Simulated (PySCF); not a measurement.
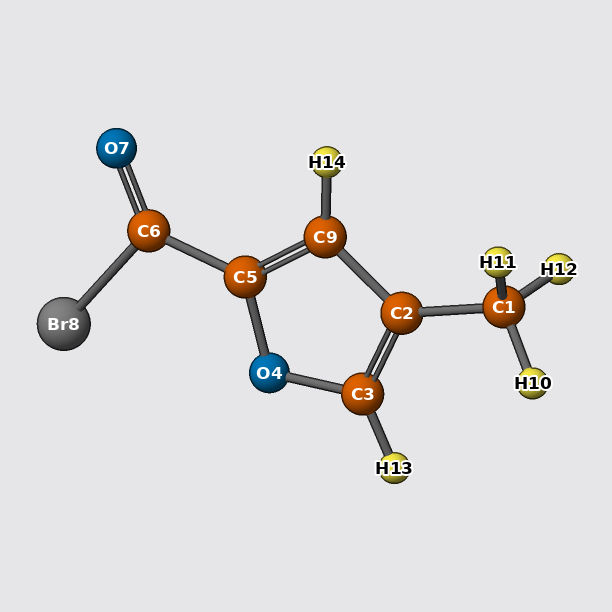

The questions are on isotropic NMR shieldings of the O atoms. The computed structure is the end point of a GFN2-xTB optimisation. No frequency run is at hand to confirm it as a minimum. Method: GIAO PBE0/pcSseg-1 NMR shielding, non-relativistic, gas phase (PySCF 2.14.0).

List the isotropic NMR shieldings of the O atoms.

```csv
atom,σ (ppm)
O4,16.1
O7,−228.6
```

The geometry is semi-empirical. Around Br such bond lengths and angles can be off by a tenth of an ångström or more and by several degrees, and values that hang on the shape move with them.

Time and hardware: the PBE0/pcSseg-1 NMR shielding run behind this (14 atoms in its input) took 44 s of wall time on one thread of Arm Neoverse V1, with a peak memory of 0.88 GiB. The host was shared, so the time is rough.
